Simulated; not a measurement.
# RbLa2 (element-swapped structure): how the settings move a single-point run

Aim: see which settings change the result for RbLa2 (element-swapped structure), by how much, and at what cost.

Method: reference: DFT r2SCAN, plane waves, PAW, scalar-relativistic, no spin polarisation.

## 1. The starting structure

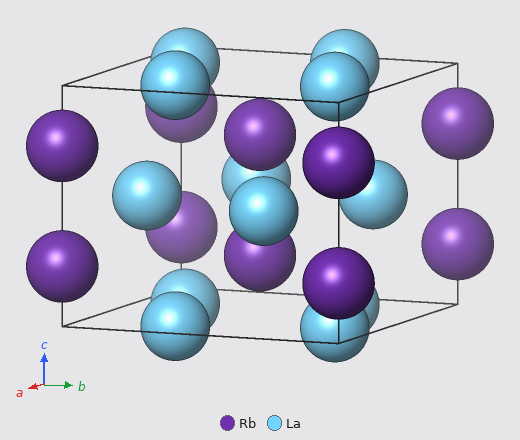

Start, viewed slightly off an axis; rubidium purple, lanthanum blue. Atoms on the faces are drawn again on the opposite ones. The cell drawn here is the conventional one.

Coordinates:

```
Rb La
1.0
     0.00000    0.00000    6.78417
     4.19291   -4.19291    3.39208
     4.19291    4.19291   -3.39208
Rb La
2 4
Direct
  0.25000 0.00000 0.00000
  0.75000 0.00000 0.00000
  0.66000 0.50000 0.82000
  0.16000 0.18000 0.50000
  0.34000 0.50000 0.18000
  0.84000 0.82000 0.50000
```

## 2. The reference run

Contents of input.yaml:

```yaml
crystal:
  lattice:
    - [0.0, 0.0, 6.784167]
    - [4.192912, -4.192912, 3.392083]
    - [4.192912, 4.192912, -3.392083]
  atoms:
    - { symbol: Rb, position: [0.25, 0.0, 0.0] }
    - { symbol: Rb, position: [0.75, 0.0, 0.0] }
    - { symbol: La, position: [0.66, 0.5, 0.82] }
    - { symbol: La, position: [0.16, 0.18, 0.5] }
    - { symbol: La, position: [0.34, 0.5, 0.18] }
    - { symbol: La, position: [0.84, 0.82, 0.5] }
  symmetry: { tolerance: 0.0003 }
kpoints:
  mp_grid: { grid: [4, 4, 4], shift: [0, 0, 0] }
magnetization:
  spin_polarized: false
scf:
  occupations: { method: gaussian, width: 0.2253 }
hamiltonian:
  pseudopotentials: { kind: paw }
  xc: r2scan
basis:
  ecutwfc: 500
output:
  forces: true
  stress: true
  eigenvalues: true
```

Run with:

```console
> dft run input.yaml --threads 1 --pin off --max-ram 2560MiB --backend cpu --events-out ev --progress --plain --runs-dir out
```

The program printed, shortened:

```text
Warning: RAYON_NUM_THREADS=1 ignored (pool sized by the plan → 1); use --threads N
[...]
Pseudopotentials: kind: paw
Pseudopotential: Rb, paw, valence charge 9, recommended cutoff 500 eV (meta_gga), Rb.paw
Pseudopotential: La, paw, valence charge 11, recommended cutoff 500 eV (meta_gga), La.paw
Functional definition: r2SCAN
[...]
Crystal: 6 atoms, lattice volume = 238.538 Å³
Basis set: ecut = 500 eV, 6065 PW (Γ), exchange–correlation on 200×200×200 points (64 copies of the dense FFT grid, shifted against one another)
Bands: 38, of which v1, the nominal top of the filled ones, is band 31 counted from 1 (30 counted from 0)
Symmetry: 16 space group operations
Space group: I4/mcm (ITA 140), of the structure as read, at distance tolerance 1.9e-3 Å
k-points: 13 of 64
[...]
SCF iter   1: F=—  HF=-31609.910646 eV  |F-HF|=—  |Δ(HF+E_count)|=         —  Δρ=8.37e-3  dr2=2.04e-1  dr2_τ=1.28e-2  ethr=1.77e-3  ⟨swp⟩=9.5  Hψ=2771  notcnv=0
[...]
SCF iter   8: F=-31610.088976 eV  HF=-31610.088976 eV  |F-HF|=3.64e-10  |Δ(HF+E_count)|=   5.60e-8  Δρ=2.13e-6  dr2=2.39e-8  dr2_τ=3.50e-10  ethr=1.61e-10  ⟨swp⟩=10.7  Hψ=2590  notcnv=0
[...]
SCF converged after 8 iterations
Free energy (F): -31610.088976 eV
[...]
E sigma→0 (E₀):  -31609.972724 eV
Entropy (-TS):   -0.232504 eV (-38.751 meV/atom)
Fermi energy:    9.203077 eV
[...]
--- Forces (eV/Å), atoms counted from 1 ---
  atom   1  Rb     0.00000000     0.00000000     0.00000000
  atom   2  Rb    -0.00000000     0.00000000     0.00000000
  atom   3  La    -0.66217238    -0.66217238    -0.00000004
  atom   4  La     0.66217238    -0.66217238    -0.00000004
  atom   5  La     0.66217238     0.66217238     0.00000004
  atom   6  La    -0.66217238     0.66217238     0.00000004
[...]
--- Stress (GPa, compression-positive) ---
        1.563052       0.000000       0.000000
        0.000000       1.563052       0.000000
        0.000000       0.000000       1.131303
  P = ⅓ Tr σ = 1.4191 GPa (14.191 kbar)
--- Band table (eV; the first three rows and the last of 13) ---
[...]
```

It took 23 s on 1 thread of Arm Neoverse V2, shared host; peak memory 1 GiB.

## 3. A run with other settings

input.yaml: that of step 2 with these lines changed.

```diff
@@ -14,3 +14,3 @@
 kpoints:
-  mp_grid: { grid: [4, 4, 4], shift: [0, 0, 0] }
+  mp_grid: { grid: [1, 1, 1], shift: [0, 0, 0] }
 magnetization:
```

Run with:

```console
> dft run input.yaml --threads 1 --pin off --max-ram 2560MiB --backend cpu --events-out ev --progress --plain --runs-dir out
```

The program printed, shortened:

```text
Warning: RAYON_NUM_THREADS=1 ignored (pool sized by the plan → 1); use --threads N
[...]
Pseudopotentials: kind: paw
Pseudopotential: Rb, paw, valence charge 9, recommended cutoff 500 eV (meta_gga), Rb.paw
Pseudopotential: La, paw, valence charge 11, recommended cutoff 500 eV (meta_gga), La.paw
Functional definition: r2SCAN
[...]
Crystal: 6 atoms, lattice volume = 238.538 Å³
Basis set: ecut = 500 eV, 6065 PW (Γ), exchange–correlation on 200×200×200 points (64 copies of the dense FFT grid, shifted against one another)
Bands: 38, of which v1, the nominal top of the filled ones, is band 31 counted from 1 (30 counted from 0)
Symmetry: 16 space group operations
Space group: I4/mcm (ITA 140), of the structure as read, at distance tolerance 1.9e-3 Å
k-points: 1
[...]
SCF iter   1: F=—  HF=-31611.844420 eV  |F-HF|=—  |Δ(HF+E_count)|=         —  Δρ=1.53e-2  dr2=8.55e-1  dr2_τ=2.84e-2  ethr=1.77e-3  ⟨swp⟩=10.0  Hψ=204  notcnv=0
[...]
SCF iter   8: F=-31612.017947 eV  HF=-31612.017947 eV  |F-HF|=2.99e-9  |Δ(HF+E_count)|=   8.72e-8  Δρ=1.71e-6  dr2=1.34e-8  dr2_τ=1.47e-10  ethr=1.61e-10  ⟨swp⟩=10.0  Hψ=231  notcnv=0
[...]
SCF converged after 8 iterations
Free energy (F): -31612.017947 eV
[...]
E sigma→0 (E₀):  -31612.015064 eV
Entropy (-TS):   -0.005768 eV (-0.961 meV/atom)
Fermi energy:    9.243276 eV
[...]
--- Forces (eV/Å), atoms counted from 1 ---
  atom   1  Rb     0.00000000     0.00000000     0.00000000
  atom   2  Rb     0.00000000     0.00000000    -0.00000000
  atom   3  La     0.09604365     0.09604365     0.00000001
  atom   4  La    -0.09604365     0.09604365     0.00000001
  atom   5  La    -0.09604365    -0.09604365    -0.00000001
  atom   6  La     0.09604365    -0.09604365    -0.00000001
[...]
--- Stress (GPa, compression-positive) ---
       -1.301077       0.000000       0.000000
        0.000000      -1.301077      -0.000000
        0.000000      -0.000000       0.147284
  P = ⅓ Tr σ = -0.8183 GPa (-8.183 kbar)
--- Band table (eV) ---
[...]
```

It took 6.5 s on 1 thread of Arm Neoverse V2, shared host; peak memory 0.85 GiB.

## 4. Can this result be trusted?

The program finished normally. That alone doesn't make the input a sound one.

In the input, kpoints.mp_grid.grid is [1, 1, 1]. One k-point can't sample the Brillouin zone of so small a cell.

To undo it: set kpoints.mp_grid.grid to [4, 4, 4].

Changing the k-point mesh moves the energy by -321.5 meV/atom, and the pressure goes from 1.4 to -0.8 GPa, a gap of 0.94 eV opens on the mesh and the largest force goes from 0.94 to 0.14 eV/Å. The energy is not variational in the mesh, so the sign tells nothing. A gap read on a mesh depends on which points the mesh holds, and a coarse mesh shifts the density too. Cost: 6.5 s against 23 s.

## 5. Changed: mp_grid.grid [3, 3, 3], occupations.method methfessel_paxton, occupations.width 0.2, eigensolver.kind davidson

input.yaml: that of step 2 with these lines changed.

```diff
@@ -14,3 +14,3 @@
 kpoints:
-  mp_grid: { grid: [4, 4, 4], shift: [0, 0, 0] }
+  mp_grid: { grid: [3, 3, 3], shift: [0, 0, 0] }
 magnetization:
@@ -18,3 +18,4 @@
 scf:
-  occupations: { method: gaussian, width: 0.2253 }
+  occupations: { method: methfessel_paxton, width: 0.2 }
+  eigensolver: { kind: davidson }
 hamiltonian:
```

Run with:

```console
> dft run input.yaml --threads 1 --pin off --max-ram 2560MiB --backend cpu --events-out ev --progress --plain --runs-dir out
```

The program printed, shortened:

```text
Warning: RAYON_NUM_THREADS=1 ignored (pool sized by the plan → 1); use --threads N
[...]
Pseudopotentials: kind: paw
Pseudopotential: Rb, paw, valence charge 9, recommended cutoff 500 eV (meta_gga), Rb.paw
Pseudopotential: La, paw, valence charge 11, recommended cutoff 500 eV (meta_gga), La.paw
Functional definition: r2SCAN
[...]
Crystal: 6 atoms, lattice volume = 238.538 Å³
Basis set: ecut = 500 eV, 6065 PW (Γ), exchange–correlation on 200×200×200 points (64 copies of the dense FFT grid, shifted against one another)
Bands: 38, of which v1, the nominal top of the filled ones, is band 31 counted from 1 (30 counted from 0)
Symmetry: 16 space group operations
Space group: I4/mcm (ITA 140), of the structure as read, at distance tolerance 1.9e-3 Å
k-points: 6 of 27
[...]
SCF converged after 8 iterations
Stability not checked: this state was not tested for a lower state beside it, because cold or Methfessel-Paxton smearing, or corrected tetrahedra, fill the levels in a way that the test cannot read (fill_not_monotonic; see scf.lower_state_search)
Free energy (F): -31610.043562 eV
[...]
E sigma→0 (E₀):  -31610.038346 eV
Entropy (-TS):   -0.020868 eV (-3.478 meV/atom)
Fermi energy:    9.181379 eV
[...]
--- Forces (eV/Å), atoms counted from 1 ---
  atom   1  Rb    -0.00000000     0.00000000     0.00000000
  atom   2  Rb    -0.00000000     0.00000000     0.00000000
  atom   3  La    -0.72304151    -0.72304151    -0.00000004
  atom   4  La     0.72304151    -0.72304151    -0.00000004
  atom   5  La     0.72304151     0.72304151     0.00000004
  atom   6  La    -0.72304151     0.72304151     0.00000004
[...]
--- Stress (GPa, compression-positive) ---
        1.413193       0.000000      -0.000000
       -0.000000       1.413193       0.000000
       -0.000000       0.000000       1.024236
  P = ⅓ Tr σ = 1.2835 GPa (12.835 kbar)
--- Band table (eV; the first three rows and the last of 6) ---
[...]
```

Run time: 17 s. Hardware: 1 thread of Arm Neoverse V2, shared host; peak memory 1 GiB.

Changing the k-point mesh, smearing and solver moves the energy by -10.9 meV/atom (σ→0 values), and the largest force goes from 0.94 to 1.02 eV/Å. More than one kind of setting changed, and this run alone doesn't tell their shares apart. These settings are too coarse to quote as the system's properties.

## 6. Variant: n_extra_bands 16, hubbard.sites [{species: La, l: f, u_eff: 6.0}], hubbard.double_counting fll

input.yaml: that of step 2 with these lines changed.

```diff
@@ -19,2 +19,3 @@
   occupations: { method: gaussian, width: 0.2253 }
+  n_extra_bands: 16
 hamiltonian:
@@ -22,2 +23,3 @@
   xc: r2scan
+  hubbard: { sites: [{ species: La, l: f, u_eff: 6.0 }], double_counting: fll }
 basis:
@@ -28 +30,5 @@
   eigenvalues: true
+  write_density: true
+  write_potential: true
+  elf: true
+  volumetric_format: npy
```

Run with:

```console
> dft run input.yaml --threads 1 --pin off --max-ram 2560MiB --backend cpu --events-out ev --progress --plain --runs-dir out
```

The program printed, shortened:

```text
Warning: RAYON_NUM_THREADS=1 ignored (pool sized by the plan → 1); use --threads N
Rb: projections on atomic orbitals take those of the free atom [Ar 3d10] 4s2 4p6 5s1, of charge +0.00 (hamiltonian.pseudopotentials.projection_atoms); the dataset's partial waves leave at most 2.5e-6 of an orbital's norm unspanned inside its sphere
La: projections on atomic orbitals take those of the free atom [Kr 4d10] 4f0 5s2 5p6 5d1 6s2, of charge +0.00 (hamiltonian.pseudopotentials.projection_atoms); the dataset's partial waves leave at most 1.9e-5 of an orbital's norm unspanned inside its sphere
scf.n_extra_bands = 16 over 31 filled bands (N_el = 62.0): the run solves 47 bands
[...]
Pseudopotentials: kind: paw
Pseudopotential: Rb, paw, valence charge 9, recommended cutoff 500 eV (meta_gga), Rb.paw
Pseudopotential: La, paw, valence charge 11, recommended cutoff 500 eV (meta_gga), La.paw
Functional definition: r2SCAN
[...]
SCF iter   8: F=-31609.669832 eV  HF=-31609.669832 eV  |F-HF|=2.08e-8  |Δ(HF+E_count)|=   1.72e-7  Δρ=3.61e-6  dr2=5.89e-8  dr2_τ=1.89e-9  ethr=1.61e-10  ⟨swp⟩=25.8  Hψ=6430  notcnv=0
[...]
SCF converged after 8 iterations
Free energy (F): -31609.669832 eV
[...]
E sigma→0 (E₀):  -31609.565801 eV
Entropy (-TS):   -0.208062 eV (-34.677 meV/atom)
Fermi energy:    9.252552 eV
[...]
--- Forces (eV/Å), atoms counted from 1 ---
  atom   1  Rb    -0.00000000     0.00000000     0.00000000
  atom   2  Rb    -0.00000000     0.00000000     0.00000000
  atom   3  La    -0.70166260    -0.70166260    -0.00000004
  atom   4  La     0.70166260    -0.70166260    -0.00000004
  atom   5  La     0.70166260     0.70166260     0.00000004
  atom   6  La    -0.70166260     0.70166260     0.00000004
[...]
--- Stress (GPa, compression-positive) ---
        2.132837       0.000000       0.000000
        0.000000       2.132837       0.000000
        0.000000       0.000000       1.883812
  P = ⅓ Tr σ = 2.0498 GPa (20.498 kbar)
--- Band table (eV; the first three rows and the last of 13) ---
[...]
Occupation matrices written to <dir>
```

Wall time 36 s (1 thread of Arm Neoverse V2, shared host); peak memory 1.2 GiB.

Changing the band count and Hubbard U moves the energy by +69.9 meV/atom, and the pressure goes from 1.4 to 2.0 GPa and the largest force goes from 0.94 to 0.99 eV/Å. The U term adds an energy of its own, so the shift says nothing about which run is better.

## 7. Changing settings: mp_grid.shift [0.5, 0.5, 0.5], xc lda

input.yaml: that of step 2 with these lines changed.

```diff
@@ -14,3 +14,3 @@
 kpoints:
-  mp_grid: { grid: [4, 4, 4], shift: [0, 0, 0] }
+  mp_grid: { grid: [4, 4, 4], shift: [0.5, 0.5, 0.5] }
 magnetization:
@@ -21,3 +21,3 @@
   pseudopotentials: { kind: paw }
-  xc: r2scan
+  xc: lda
 basis:
@@ -28 +28,5 @@
   eigenvalues: true
+  write_density: true
+  write_potential: true
+  elf: true
+  volumetric_format: npy
```

Run with:

```console
> dft run input.yaml --threads 1 --pin off --max-ram 2560MiB --backend cpu --events-out ev --progress --plain --runs-dir out
```

The program printed, shortened:

```text
Warning: crystal.symmetry: narrowed to the stabiliser of the k-point mesh — unitary ops 16 → 4; excluded 12 operations that carry a point of the 4×4×4 mesh (shift [0.5, 0.5, 0.5]) off the mesh (the run samples exactly the mesh kpoints.mp_grid names, as under crystal.symmetry.detect: [...]
Warning: RAYON_NUM_THREADS=1 ignored (pool sized by the plan → 1); use --threads N
[...]
Pseudopotentials: kind: paw
Pseudopotential: Rb, paw, valence charge 9, recommended cutoff 420 eV (normal), Rb.paw
Pseudopotential: La, paw, valence charge 11, recommended cutoff 420 eV (normal), La.paw
Functional definition: SPW92
[...]
Crystal: 6 atoms, lattice volume = 238.538 Å³
Basis set: ecut = 500 eV, 6065 PW (Γ)
Bands: 38, of which v1, the nominal top of the filled ones, is band 31 counted from 1 (30 counted from 0)
Symmetry: 4 space group operations
k-points: 20 of 64
[...]
SCF iter   1: F=—  HF=-30641.612813 eV  |F-HF|=—  |Δ(HF+E_count)|=         —  Δρ=5.02e-3  dr2=8.65e-2  ethr=1.77e-3  ⟨swp⟩=9.7  Hψ=4443  notcnv=0
[...]
SCF iter   7: F=-30641.592203 eV  HF=-30641.592203 eV  |F-HF|=5.09e-10  |Δ(HF+E_count)|=   6.86e-8  Δρ=2.33e-6  dr2=1.47e-8  ethr=1.61e-10  ⟨swp⟩=22.5  Hψ=8517  notcnv=0
[...]
SCF converged after 7 iterations
Free energy (F): -30641.592203 eV
[...]
E sigma→0 (E₀):  -30641.453786 eV
Entropy (-TS):   -0.276834 eV (-46.139 meV/atom)
Fermi energy:    8.812860 eV
[...]
--- Forces (eV/Å), atoms counted from 1 ---
  atom   1  Rb    -0.00111603     0.00000000     0.00000000
  atom   2  Rb     0.00111603     0.00000000     0.00000000
  atom   3  La    -0.55248789    -0.54936093    -0.00279183
  atom   4  La     0.55248789    -0.54936093    -0.00279183
  atom   5  La     0.55248789     0.54936093     0.00279183
  atom   6  La    -0.55248789     0.54936093     0.00279183
[...]
--- Stress (GPa, compression-positive) ---
       -1.063578       0.000000       0.000000
        0.000000      -1.051601      -0.034544
        0.000000      -0.034544      -1.645601
  P = ⅓ Tr σ = -1.2536 GPa (-12.536 kbar)
--- Band table (eV; the first three rows and the last of 20) ---
[...]
```

Wall time 24 s (1 thread of Arm Neoverse V2, shared host); peak memory 0.53 GiB.

After a change of functional the difference of the totals has no physical meaning; the pressure goes from 1.4 to -1.3 GPa and the largest force goes from 0.94 to 0.78 eV/Å. The k-point mesh changed too.

## 8. Side by side

```csv
run,ending,energy change,pressure (GPa),gap (eV),force (eV/Å),cycles,time
reference,converged,0,1.4,0.00,0.94,8,23 s
"1: mp_grid.grid [1, 1, 1]",converged,-321.5 meV/atom,-0.8,0.94,0.14,8,6.5 s
"2: mp_grid.grid [3, 3, 3], occupations.method methfessel_paxton, occupations.width 0.2, eigensolver.kind davidson",converged,-10.9 meV/atom (σ→0),1.3,0.00,1.02,8,17 s
"3: n_extra_bands 16, hubbard.sites [{species: La, l: f, u_eff: 6.0}], hubbard.double_counting fll",converged,+69.9 meV/atom (U changed: no physical gain or loss),2.0,0.00,0.99,8,36 s
"4: mp_grid.shift [0.5, 0.5, 0.5], xc lda",converged,not comparable,-1.3,0.00,0.78,7,24 s
```

Times don't compare one to one where runs were asked for different outputs or read a saved state (see the inputs); cycles may leave out searches for a lower state.

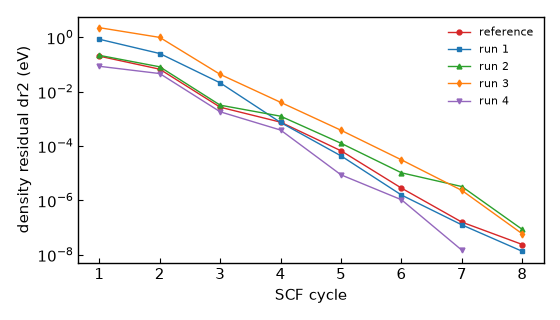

Residual by cycle in the longest SCF loop of each run; runs are numbered as in the table.

**Reading.** A changed U is a change of model: its shifts are not errors of convergence.

The reference has limits of its own: the structure is made up and not relaxed.
